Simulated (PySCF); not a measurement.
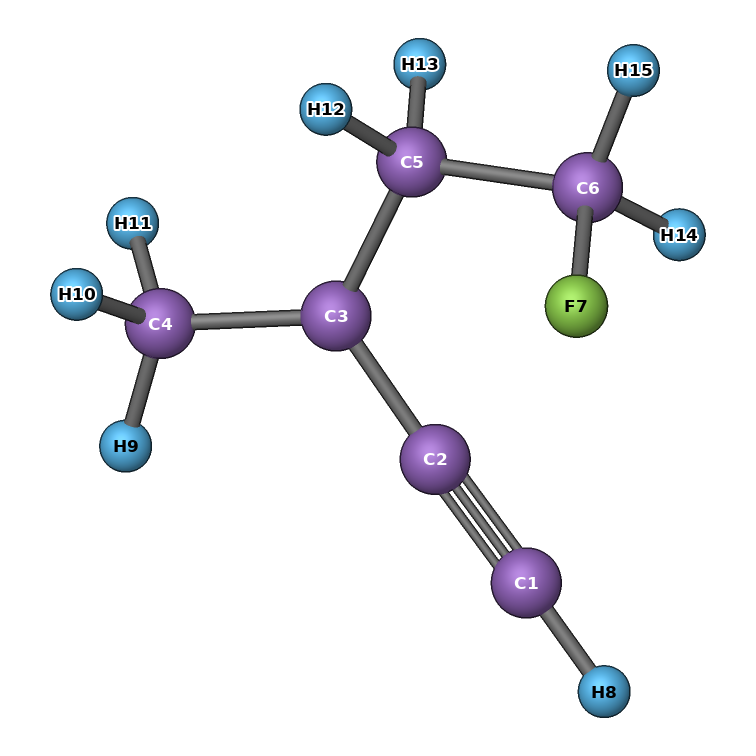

The questions are on isotropic NMR shieldings of the H atoms. Charge +1, singlet. Geometry: an image of a reaction path computed with GFN2-xTB, not a minimum. Properties computed with GIAO PBE0/pcSseg-1 NMR shielding, non-relativistic, gas phase (PySCF 2.14.0).

Question: Which H atom is the most shielded (lowest chemical shift)?

Answer: H13 (28.02 ppm).

Question: Which H atom is the least shielded (highest chemical shift)?

Answer: H8 (19.17 ppm).

Question: How wide is the range of H shifts?

Answer: 8.85 ppm.

List the isotropic NMR shieldings of the H atoms.

| atom | σ (ppm) |
| --- | --- |
| H8 | 19.17 |
| H9 | 27.36 |
| H10 | 27.69 |
| H11 | 27.54 |
| H12 | 26.97 |
| H13 | 28.02 |
| H14 | 26.11 |
| H15 | 26.24 |

Time and hardware: the PBE0/pcSseg-1 NMR shielding run behind this (15 atoms in its input) took 13 s of wall time on one thread of Arm Neoverse V2, with a peak memory of 0.8 GiB. The host was shared with other jobs, which can slow a run.
